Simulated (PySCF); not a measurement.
SeCl (charge +1, triplet)

```yaml
atoms:
  - { symbol: Se, position_ang: [0.0000, 0.0000, -0.6240] }
  - { symbol: Cl, position_ang: [0.0000, 0.0000, 1.4260] }
```

All numbers below come from PBE0/6-31G(d,p), non-relativistic, at a bond length of 2.050 Å in PySCF.

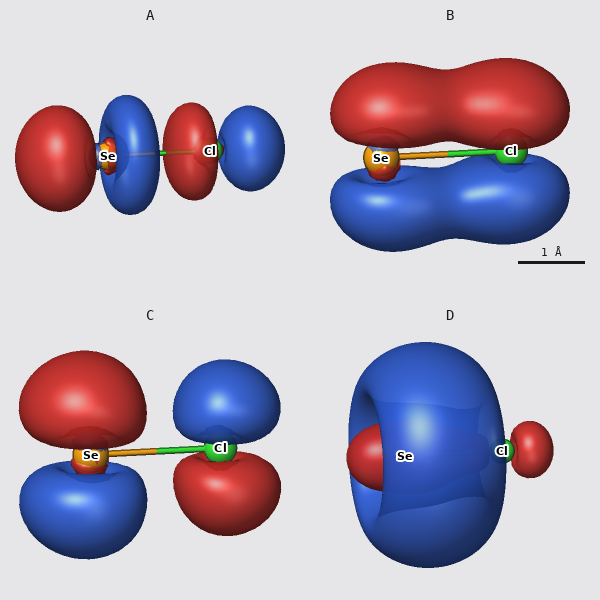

Figure 1. Four frontier α-spin orbitals, each drawn at the value that holds 80 % of its norm (blue and red are the two phases), in no order; of a degenerate pair one member is drawn.

### Name the orbitals and rank them from lowest to highest energy.

Orbital B: π, occupied in this spin, −18.68 eV; bonding, with no node between the atoms.
Orbital C: π, occupied in this spin, −15.60 eV; antibonding, with a node between the atoms.
Orbital A: σ, empty in this spin, −9.20 eV; shared between the atoms (Se 60 %, Cl 40 %).
Orbital D: σ, empty in this spin, −2.01 eV; mainly on Se (100 %).

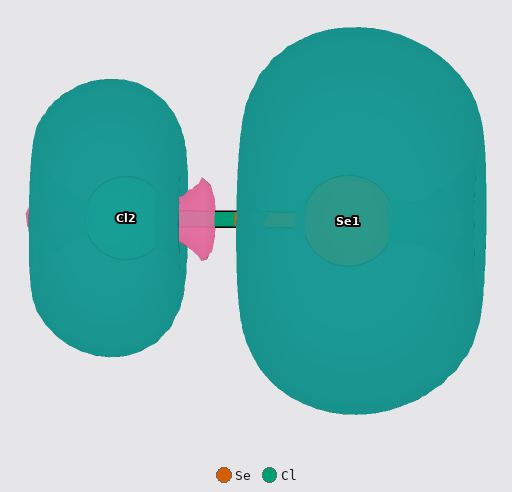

Figure 2. Isosurfaces of the spin density (α minus β) at +0.015 (teal) and −0.015 e/Å³ (pink), seen from one side.

### Describe the spin distribution.

The unpaired spin (2 electrons) lies mostly on Se1 (about 1.6) and Cl2 (about 0.4), in electrons by Hirshfeld's partition.

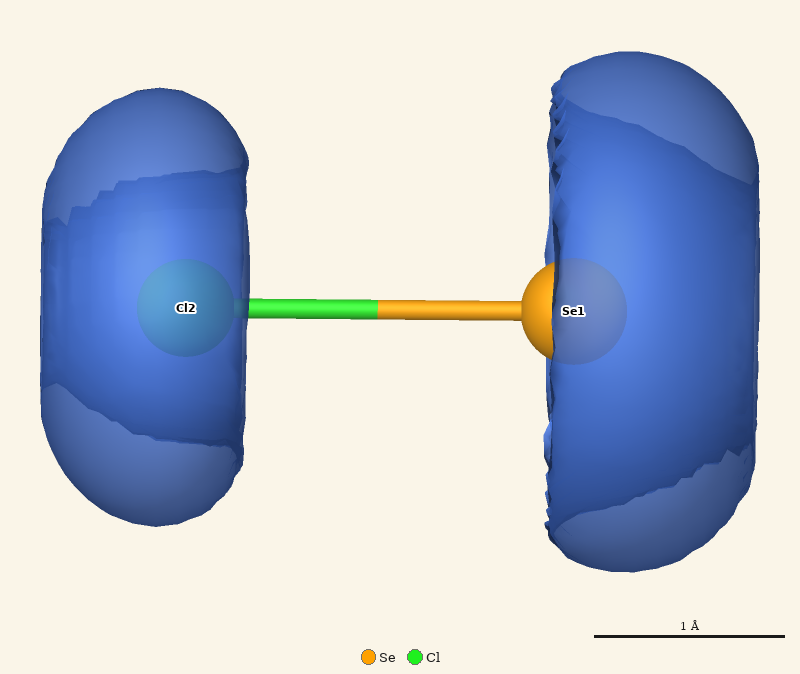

Figure 3. Isosurface of the ELF at 0.85 (blue), seen from one side. Core shells and regions of very low density are left out.

### Describe the localisation domains.

The ELF exceeds this value in one ring or bowl of non-bonding electrons around Cl and one ring or bowl of non-bonding electrons around Se.


Se–Cl (2.05 Å): the ELF peaks at about 0.80 between the atoms; a covalent bond.
